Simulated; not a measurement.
# Diamond(111) ending in CHCl₂, face by face

A diamond(111) slab of 6 atomic planes whose upper face ends in CHCl₂ on 25 % of the surface atoms and hydrogen on the rest, and whose lower face ends in hydrogen (a = 2.522 Å in the plane for the 1 × 1 cell; the run's own cell, to which the k-points belong, is 2 × 2). Each panel weighs the states by their share in the outer region on that side and the vacuum beyond, unfolded onto the zone of the 1 × 1 surface cell. Calculated with the PBE functional (a plane-wave cutoff of 420 eV and 6 × 6 × 1 k-points). Zero is the highest filled state on the path.

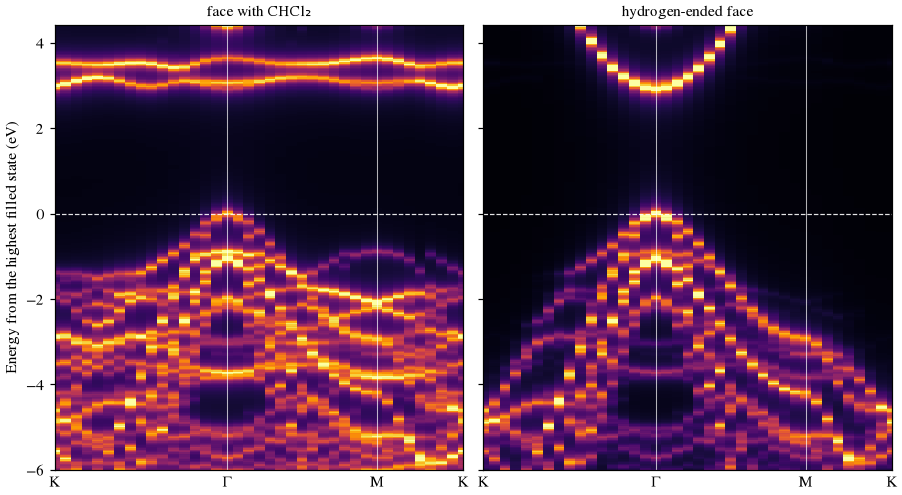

Some levels keep to one side. These, for example, have over 60 % of the weight in the outer layers of one face and under 10 % in those of the other:

| held by | point | energy (eV) | share there (%) | share at the other face (%) |
| --- | --- | --- | --- | --- |
| face with CHCl₂ | M | −2.20 | 98 | 0 |
| face with CHCl₂ | K | 2.99 | 95 | 0 |
| face with CHCl₂ | K | −2.90 | 95 | 1 |
| hydrogen-ended face | Γ | 2.91 | 82 | 6 |

The region with CHCl₂ holds two atomic planes of diamond and that of the other face three, so diamond's own bands carry less weight in the former. For comparison, half of the levels shown have more than 33 % of their weight in the outer layers with CHCl₂ and more than 27 % in those of the other face. In so thin a slab bulk bands appear as separate lines too, which reach both faces. Empty levels, the lowest ones included, can lie mostly in the vacuum beyond the atoms, which counts to the nearer face. For this picture levels are drawn 120 meV wide (full width at half height); bright means much weight. Each panel has its own colour scale. Spin–orbit coupling is left out.

Run time: 2.3 min on 4 threads of Arm Neoverse V1, shared host (SCF, states at listed k-points and DOS, PBE, H8C25Cl2, 35 atoms, k-mesh 6×6×1, cutoff 420 eV).
